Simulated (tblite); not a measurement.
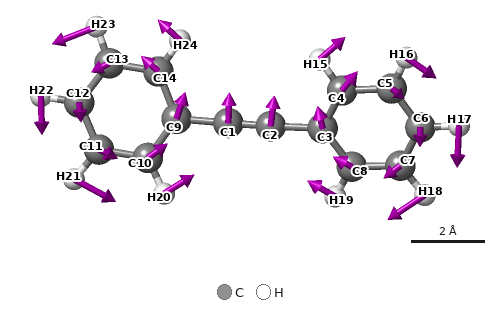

A relaxation of C₁₄H₁₀. The starting structure is drawn; purple arrows show the displacements, magnified 5 times. The two geometries are superimposed by the best rigid fit.

The picture is a ball-and-stick view, seen from a free direction.

Computed with GFN2-xTB geometry optimisation, gas phase (tblite). 

**Which element moves most?**

Hydrogen: up to 0.27 Å, against 0.17 Å for carbon.

**Describe the change and its energy.**

After 65 geometry steps the energy has fallen by 23.3 kJ/mol. The largest moves after the best rigid fit, 0.27 Å, are those of H21 and H23. By element the largest moves are H 0.27 Å, C 0.17 Å. Among the contacts that change: C1–C9 1.455 → 1.412 Å, C2–C3 1.453 → 1.411 Å, C3–C4 1.365 → 1.396 Å, C4–C5 1.400 → 1.381 Å. Bond angles that change, for instance: C1–C9–C14 114.6° → 120.3°, C9–C14–H24 123.9° → 119.3°, C5–C4–H15 116.7° → 120.6°. Cost: 0.97 s on 2 threads of Intel(R) Xeon(R) Platinum 8259CL CPU @ 2.50GHz, with other jobs on the host.
